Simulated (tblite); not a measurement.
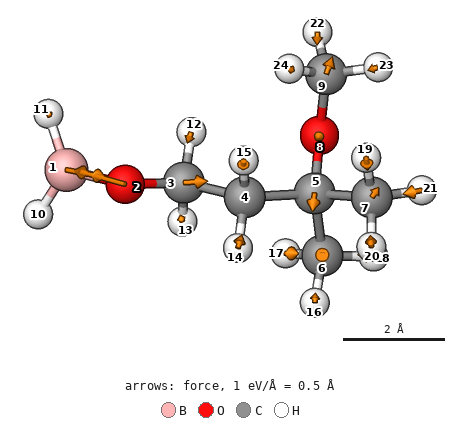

Starting geometry of C6H15BO2 with the computed forces as orange arrows. Style: ball-and-stick. Shown face on.

Computed with GFN2-xTB geometry optimisation, gas phase (tblite). 

> Is this structure relaxed? If not, where do the atoms go?

It isn't relaxed: the largest force vector, on O2, is 2.91 eV/Å. The final displacements have little in common with the starting forces (cosine between the two patterns 0.25). The largest move after the best rigid fit is that of H11, 1.42 Å. By element the largest moves are H 1.42 Å, O 0.86 Å, B 0.45 Å, C 0.38 Å. Near-neighbour distances that change, for instance: B1–O2 1.490 → 1.320 Å, C6–H17 1.115 → 1.085 Å, C4–C5 1.572 → 1.543 Å, C3–C4 1.551 → 1.530 Å. Bond angles that change, for instance: B1–O2–C3 107.8° → 124.8°, O2–B1–H11 119.5° → 115.6°, O2–C3–H12 111.5° → 107.6°. Groups turn about B1–O2 by about 90°, O2–C3 by about 65°. The energy falls by 1.316 eV in 142 geometry steps.

Cost: the GFN2-xTB geometry optimisation behind this (24 atoms in its input) took 2.1 s (wall time) on one thread of Arm Neoverse N1, with a peak memory of 0.18 GiB. The host was shared, so the time is rough.
